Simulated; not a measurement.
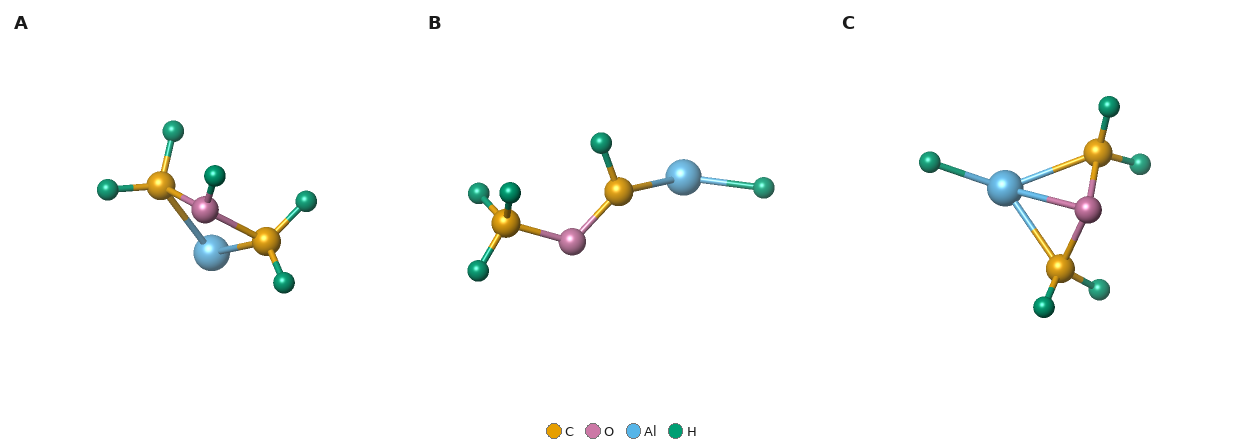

3 stationary structures of one formula. Geometries: PBE0-D4/def2-TZVP. Electronic energies: RHF-CCSD(T) (frozen core)/def2-TZVPP, without zero-point energy. No frequency run is at hand to confirm each as a minimum. Each is one conformer, not always the lowest.

### Which structure is the most stable?

C is lowest; B lies 130.4 kJ/mol above it, A lies 183.7 kJ/mol above it.

Time and hardware: 3 timed runs behind this (CCSD(T)/def2-TZVPP; inputs of 9 atoms) took 25 to 70 s of wall time each, on 2 threads of Arm Neoverse V2. The hosts were shared, so the times are rough. The program was a development build.
